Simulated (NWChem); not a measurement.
Energy and gradient calculation, with input and output: AlH2SF3 (part 1 of 2)

The run: energy and gradient calculation of AlH2SF3 (Al(H2S)F3). Method and program: HF/STO-3G, RHF (NWChem 7.3.0).

The geometry comes from this level: GFN2-xTB.

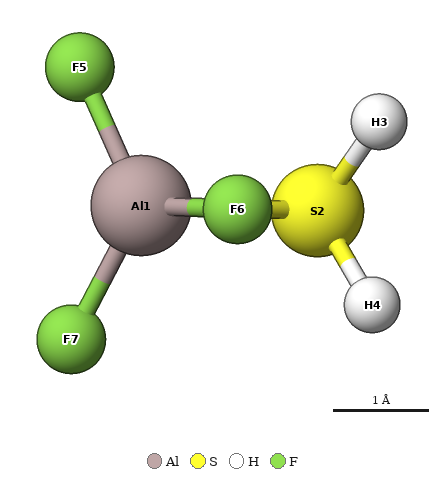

Figure 1. The input geometry (ball-and-stick view, seen at a tilt; atoms are numbered from 1 in the order of the input). Sticks mark near contacts. Bond lengths as drawn: Al–F 1.64 to 1.65 Å, Al–S 2.47 Å and H–S 1.33 Å.

### Input
```
start m1
title "AlF3H2S"
memory 2200 mb

geometry units angstroms noautosym nocenter noautoz
 Al     0.139410    -0.238690    -0.977540
 S      0.146750    -0.246790     1.495460
 H      0.511290     1.036380     1.505460
 H     -1.151450     0.059610     1.503580
 F      1.761120    -0.180430    -1.233560
 F     -0.688880     1.188410    -1.069040
 F     -0.718240    -1.618490    -1.224370
end

basis "ao basis" spherical bse
 Al library STO-3G
 S library STO-3G
 H library STO-3G
 F library STO-3G
end

scf
 thresh 1e-08
 maxiter 80
end

task scf gradient
```

Run on 1 thread of Intel Xeon @ 2.50GHz (Skylake/Cascade Lake), 16 GiB of memory available, shared host.

Launch command:
```bash
nwchem m1.nw > m1.out
```

### Output
```
Northwest Computational Chemistry Package (NWChem) 7.3.0
             --------------------------------------------------------

           Job information
           ---------------

    nwchem branch   = 7.3.0
    use scalapack   = T
    input           = m1.nw
    prefix          = m1.
    data base       = ./m1.db
    status          = startup
    nproc           =        1

           Memory information
           ------------------

    heap     =     72089594 doubles =      550.0 Mbytes
    stack    =     72089599 doubles =      550.0 Mbytes
    global   =    144179200 doubles =     1100.0 Mbytes (distinct from heap & stack)
    total    =    288358393 doubles =     2200.0 Mbytes
    verify   = yes
    hardfail = no

           Directory information
           ---------------------

  0 permanent = .
  0 scratch   = .

                                NWChem Input Module
                                -------------------

                                      AlF3H2S
                                      -------

 Scaling coordinates for geometry "geometry" by  1.889725989
 (inverse scale =  0.529177249)

                             Geometry "geometry" -> ""
                             -------------------------

 Output coordinates in angstroms (scale by  1.889725989 to convert to a.u.)

  No.       Tag          Charge          X              Y              Z
 ---- ---------------- ---------- -------------- -------------- --------------
    1 Al                  13.0000     0.13941000    -0.23869000    -0.97754000
    2 S                   16.0000     0.14675000    -0.24679000     1.49546000
    3 H                    1.0000     0.51129000     1.03638000     1.50546000
    4 H                    1.0000    -1.15145000     0.05961000     1.50358000
    5 F                    9.0000     1.76112000    -0.18043000    -1.23356000
    6 F                    9.0000    -0.68888000     1.18841000    -1.06904000
    7 F                    9.0000    -0.71824000    -1.61849000    -1.22437000

      Atomic Mass
      -----------

      Al                26.981540
      S                 31.972070
      H                  1.007825
      F                 18.998400

 Effective nuclear repulsion energy (a.u.)     302.3420635715

            Nuclear Dipole moment (a.u.)
            ----------------------------
        X                 Y               Z
 ---------------- ---------------- ----------------
    12.6728237328   -21.6377594117   -33.0973223681

            XYZ format geometry
            -------------------
     7
 geometry
 Al                    0.13941000    -0.23869000    -0.97754000
 S                     0.14675000    -0.24679000     1.49546000
 H                     0.51129000     1.03638000     1.50546000
 H                    -1.15145000     0.05961000     1.50358000
 F                     1.76112000    -0.18043000    -1.23356000
 F                    -0.68888000     1.18841000    -1.06904000
 F                    -0.71824000    -1.61849000    -1.22437000

 ==============================================================================
                                internuclear distances
 ------------------------------------------------------------------------------
       center one      |      center two      | atomic units |  angstroms
 ------------------------------------------------------------------------------
    2 S                |   1 Al               |     4.67334  |     2.47302
    3 H                |   2 S                |     2.52087  |     1.33398
    4 H                |   2 S                |     2.52069  |     1.33389
    5 F                |   1 Al               |     3.10449  |     1.64283
    6 F                |   1 Al               |     3.12294  |     1.65259
    7 F                |   1 Al               |     3.10533  |     1.64327
 ------------------------------------------------------------------------------
                         number of included internuclear distances:          6
 ==============================================================================

 ==============================================================================
                                 internuclear angles
 ------------------------------------------------------------------------------
        center 1       |       center 2       |       center 3       |  degrees
 ------------------------------------------------------------------------------
    2 S                |   1 Al               |   5 F                |    98.80
    2 S                |   1 Al               |   6 F                |    93.42
    2 S                |   1 Al               |   7 F                |    98.57
    5 F                |   1 Al               |   6 F                |   117.10
    5 F                |   1 Al               |   7 F                |   121.44
    6 F                |   1 Al               |   7 F                |   117.08
    1 Al               |   2 S                |   3 H                |    90.30
    1 Al               |   2 S                |   4 H                |    90.14
    3 H                |   2 S                |   4 H                |    92.58
 ------------------------------------------------------------------------------
                            number of included internuclear angles:          9
 ==============================================================================

                      Basis "ao basis" -> "" (spherical)
                      -----
  [basis functions not shown]

 Summary of "ao basis" -> "" (spherical)
 ------------------------------------------------------------------------------
       Tag                 Description            Shells   Functions and Types
 ---------------- ------------------------------  ------  ---------------------
 Al                          STO-3G                  5        9   3s2p
 S                           STO-3G                  5        9   3s2p
 H                           STO-3G                  1        1   1s
 F                           STO-3G                  3        5   2s1p

                                 NWChem SCF Module
                                 -----------------

                                      AlF3H2S

  ao basis        = "ao basis"
  functions       =    35
  atoms           =     7
  closed shells   =    29
  open shells     =     0
  charge          =   0.00
  wavefunction    = RHF
  input vectors   = atomic
  output vectors  = ./m1.movecs
  use symmetry    = F
  symmetry adapt  = F

 Summary of "ao basis" -> "ao basis" (spherical)
 ------------------------------------------------------------------------------
       Tag                 Description            Shells   Functions and Types
 ---------------- ------------------------------  ------  ---------------------
 Al                          STO-3G                  5        9   3s2p
 S                           STO-3G                  5        9   3s2p
 H                           STO-3G                  1        1   1s
 F                           STO-3G                  3        5   2s1p

 Forming initial guess at       0.0s

      Superposition of Atomic Density Guess
      -------------------------------------

 Sum of atomic energies:        -926.91519136

      Non-variational initial energy
      ------------------------------

 Total energy =    -926.469218
 1-e energy   =   -1905.959357
 2-e energy   =     677.148076
 HOMO         =      -0.174806
 LUMO         =       0.294482

 Starting SCF solution at       0.1s

 ----------------------------------------------
         Quadratically convergent ROHF

 Convergence threshold     :          1.000E-08
 Maximum no. of iterations :           80
 Final Fock-matrix accuracy:          1.000E-10
 ----------------------------------------------

              iter       energy          gnorm     gmax       time
             ----- ------------------- --------- --------- --------
                 1     -927.4433852735  1.07D+00  5.35D-01      0.3
                 2     -927.5776533588  3.96D-01  1.45D-01      0.5
                 3     -927.5861503323  1.03D-01  4.10D-02      0.7
                 4     -927.5870109067  2.98D-03  1.00D-03      1.0
                 5     -927.5870122541  5.01D-06  1.71D-06      1.6
                 6     -927.5870122541  3.67D-10  1.12D-10      2.4

       Final RHF  results
       ------------------

         Total SCF energy =   -927.587012254102
      One-electron energy =  -1904.978814736028
      Two-electron energy =    675.049738910388
 Nuclear repulsion energy =    302.342063571537

        Time for solution =      2.3s

             Final eigenvalues
             -----------------

              1
    1  -90.8758
    2  -57.8035
    3  -25.7225
    4  -25.7223
    5  -25.7159
    6   -8.7705
    7   -6.4025
    8   -6.4005
    9   -6.3985
   10   -4.7396
   11   -2.9700
   12   -2.9699
   13   -2.9694
   14   -1.3622
   15   -1.3449
   16   -1.3433
   17   -0.9959
   18   -0.5887
   19   -0.5127
   20   -0.4748
   21   -0.4294
   22   -0.4147
   23   -0.4132
   24   -0.3582
   25   -0.3579
   26   -0.3578
   27   -0.3470
   28   -0.3399
   29   -0.3382
   30    0.3849
   31    0.4348
   32    0.4716
   33    0.4970
   34    0.7251
   35    0.7504

                       ROHF Final Molecular Orbital Analysis
                       -------------------------------------

 Vector   14  Occ=2.000000D+00  E=-1.362171D+00
              MO Center=  1.5D-01, -2.3D-01, -1.2D+00, r^2= 2.7D+00
   Bfn.  Coefficient  Atom+Function         Bfn.  Coefficient  Atom+Function
  ----- ------------  ---------------      ----- ------------  ---------------
    22      0.563099  5 F  s                 32      0.557740  7 F  s
    27      0.537820  6 F  s

 Vector   15  Occ=2.000000D+00  E=-1.344896D+00
              MO Center=  5.3D-01, -8.5D-01, -1.2D+00, r^2= 2.3D+00
   Bfn.  Coefficient  Atom+Function         Bfn.  Coefficient  Atom+Function
  ----- ------------  ---------------      ----- ------------  ---------------
    22      0.707924  5 F  s                 32     -0.689730  7 F  s
    21     -0.184812  5 F  s                 31      0.180078  7 F  s

 Vector   16  Occ=2.000000D+00  E=-1.343298D+00
              MO Center= -3.2D-01,  4.7D-01, -1.1D+00, r^2= 2.1D+00
   Bfn.  Coefficient  Atom+Function         Bfn.  Coefficient  Atom+Function
  ----- ------------  ---------------      ----- ------------  ---------------
    27      0.818360  6 F  s                 32     -0.414992  7 F  s
    22     -0.375152  5 F  s                 26     -0.213485  6 F  s

 Vector   17  Occ=2.000000D+00  E=-9.958889D-01
              MO Center= -2.4D-02,  4.4D-02,  1.4D+00, r^2= 1.1D+00
   Bfn.  Coefficient  Atom+Function         Bfn.  Coefficient  Atom+Function
  ----- ------------  ---------------      ----- ------------  ---------------
    15      0.811756  2 S  s                 11     -0.285109  2 S  s
    19      0.190152  3 H  s                 20      0.190212  4 H  s
```

Cost: the NWChem run behind this (7 atoms in its input) took 3.6 s (wall time) on one thread of Intel Xeon Platinum 8259CL (Skylake/Cascade Lake). The machine was shared with other jobs.
